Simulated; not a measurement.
A series of calculations on BSiH5 and related structures

### Relaxation

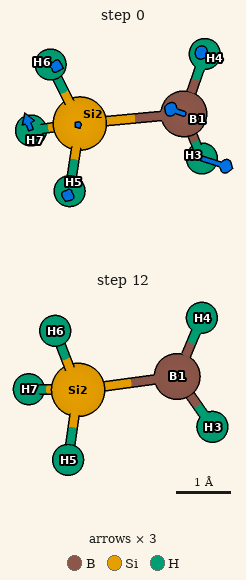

The structure of BSiH₅ before (top) and after (bottom) a relaxation, at one scale. The blue arrows give the displacements, 3 times their true length.

The picture is a ball-and-stick view, seen at a tilt.

Method: RKS PBE0-D4/def2-TZVP.

Input
```yaml
crystal:
  periodic: [false, false, false]
  atoms:
    - {symbol: B, position_ang: [-0.774012, 0.181453, -0.268581]}
    - {symbol: Si, position_ang: [0.420529, -1.211577, 0.570459]}
    - {symbol: H, position_ang: [-0.946824, 0.000764, -1.452090]}
    - {symbol: H, position_ang: [-1.775160, 0.465477, 0.334928]}
    - {symbol: H, position_ang: [1.832117, -1.049009, 0.072349]}
    - {symbol: H, position_ang: [0.529433, -1.171627, 2.059636]}
    - {symbol: H, position_ang: [0.010260, -2.596410, 0.197946]}
basis:
  gaussian: {orbitals: def2-TZVP}
hamiltonian: {xc: pbe0, dispersion: d4}
relax: {f_tol: 0.005, max_steps: 200}
```

### What changed between the two?

After 10 accepted moves (12 points after the start) the energy has fallen by 10.0 kcal/mol. The largest force component goes from 2.4 to 0.0045 eV/Å. The line search rejected the trial steps at points 6, 9 of the run, counted from 0. The forces were under the threshold at step 5 (counted from 0), but the run went on from there. The atom that moves furthest after the best rigid fit is H3 (0.34 Å). By element the largest moves are H 0.34 Å, B 0.23 Å, Si 0.05 Å. Among the contacts that change: Si2–H5 1.506 → 1.488 Å, B1–H3 1.210 → 1.196 Å, B1–Si2 2.018 → 2.008 Å, B1–H4 1.203 → 1.196 Å. Bond angles that change, for instance: Si2–B1–H3 112.8° → 121.1°, B1–Si2–H7 112.0° → 105.1°, Si2–B1–H4 116.6° → 121.3°.

### Relaxation

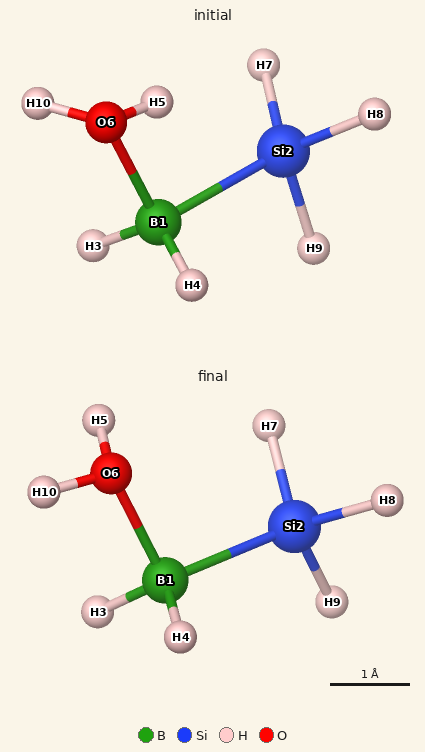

The structure of BSiH$_{7}$O (started from a transition state, displaced along its imaginary mode) before (top) and after (bottom) a relaxation, at one scale.

The picture is a ball-and-stick view, seen at a tilt.

Method: RKS PBE0-D4/def2-TZVP. (force threshold 0.005 eV/Å; at most 200 steps)

Describe what moved and what it gained.

The energy falls by 124.3 kJ/mol in 18 accepted moves (20 points after the start). Largest force component: 7.5 eV/Å at the start, 0.0025 eV/Å at the end. The line search rejected the trial steps at points 8, 11 of the run, counted from 0. H5 moves most after the best rigid fit: 1.00 Å. By element the largest moves are H 1.00 Å, O 0.27 Å, Si 0.23 Å, B 0.09 Å. Among the contacts that change: B1–H5 1.586 → 2.196 Å, H5–O6 0.848 → 0.966 Å, B1–Si2 2.049 → 2.018 Å, B1–O6 1.706 → 1.677 Å. Bond angles that change, for instance: B1–O6–H5 67.4° → 109.4°, B1–Si2–H9 93.3° → 112.0°, B1–Si2–H7 119.7° → 110.1°. Among other motions, groups turn about B1–O6 by about 60°.

### Reaction

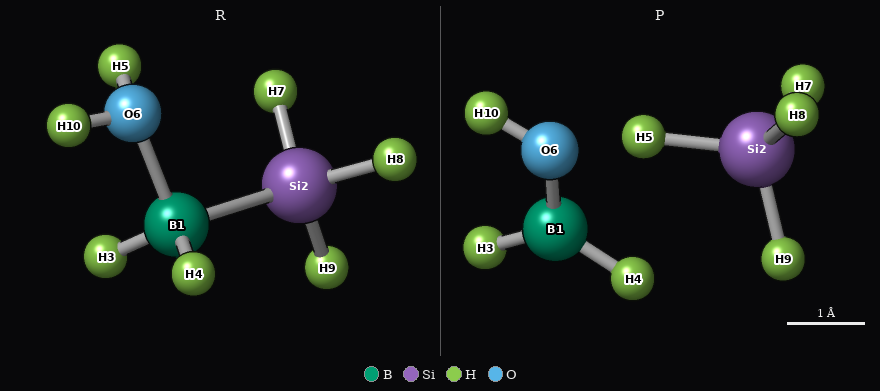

Reactant (R) and product (P) of one elementary step of BSiH₇O. A ball-and-stick model, seen at a tilt.

Stationary points at PBE0-D4/def2-TZVP, single-point energies with CCSD(T)/CBS, B3LYP-D4, SPW92 (LDA) (def2-TZVPP where no basis is named). The energies are electronic, without zero-point or thermal terms, and both ends are the minima reached downhill from the saddle, with any fragments still in contact. CCSD(T)/CBS stands for a frozen-core estimate: MP2 correlation extrapolated from def2-TZVPP and def2-QZVPP, CCSD(T) minus MP2 from the smaller set.

R:
```xyz
10

B    -0.7824    0.1914   -0.2352
Si    0.4219   -1.2027    0.5880
H    -1.0193   -0.0224   -1.4020
H    -1.7450    0.5182    0.4081
H     0.9621    1.4335   -0.7203
O     0.1302    1.5978   -0.2585
H     1.8095   -1.0898    0.0147
H     0.6073   -1.1183    2.0677
H    -0.0377   -2.5884    0.2821
H    -0.3469    2.2807   -0.7448
```

P:
```xyz
10

B    -1.2369    1.0276   -0.5893
Si    1.0596   -1.4094    0.6116
H    -1.2888    0.8320   -1.7734
H    -1.6463    0.2351    0.2097
H     0.9699   -0.6167   -0.6437
O    -0.7259    2.1745   -0.0986
H     2.3586   -2.1304    0.6303
H     0.9777   -0.4989    1.7796
H    -0.0526   -2.3907    0.6532
H    -0.4155    2.7769   -0.7794
```

Q: What is the transition state like, and how high is the barrier?

A: Counted by bonded pieces, R holds SiBH₇O and P holds BH₃O + SiH₄. From R over the saddle to P, a bond forms: Si2–H5 (2.99 → 1.89 → 1.49 Å). Bonds break: B1–Si2 (2.02 → 2.16 → 3.56 Å), H5–O6 (0.97 → 1.24 → 3.31 Å). Bonds that stay but change much: B1–O6 (1.68 → 1.58 → 1.35 Å). The saddle has one imaginary mode, 1350i cm⁻¹. With CCSD(T)/CBS the barrier is 25.8 kcal/mol from R and 50.2 kcal/mol from P, and P lies 24.4 kcal/mol below R.

```tsv
level	barrier from R (kcal/mol)	barrier from P (kcal/mol)	P less R (kcal/mol)
CCSD(T)/CBS	25.8	50.2	−24.4
B3LYP-D4	24.2	50.4	−26.2
SPW92 (LDA)	15.9	29.6	−13.7
```

Against CCSD(T)/CBS, B3LYP-D4 comes closest on the barrier from R (−1.6 kcal/mol) and SPW92 (LDA) misses most (−9.8 kcal/mol).

Saddle geometry:

```xyz
10

B    -0.8164    0.3792   -0.3287
Si    0.6041   -1.0194    0.5124
H    -0.9159   -0.0112   -1.4587
H    -1.7397    0.2444    0.4209
H     0.4173    0.8278    0.1346
O    -0.2007    1.8355   -0.2255
H     1.9011   -1.2262   -0.1929
H     0.8812   -0.9233    1.9714
H    -0.2702   -2.1929    0.2572
H     0.1391    2.0860   -1.0907
```

The saddle point in the same view, with dashed sticks for the bonds that form or break:

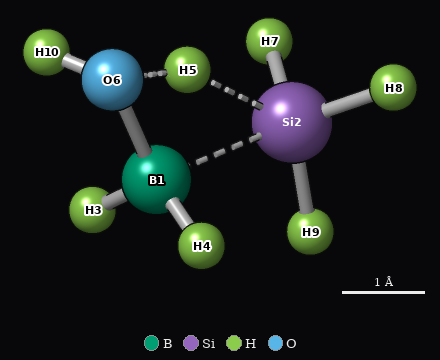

Cost: 11 of the runs behind this (inputs of 7 to 10 atoms) took 1.2 s to 1.7 min of wall time each (median 2.9 s), on 2 threads (processor not recorded). Of these: B3LYP-D4/def2-TZVPP (3 runs, 10 atoms), 2.6 to 2.9 s each; PBE0-D4/def2-TZVP relaxation (7 atoms), 15 s; PBE0-D4/def2-TZVP (10 atoms), 45 s; PBE0-D4/def2-TZVP vibrational analysis (3 runs, 10 atoms), 94 s to 1.7 min each. This isn't a like-for-like benchmark. The program was a development build.
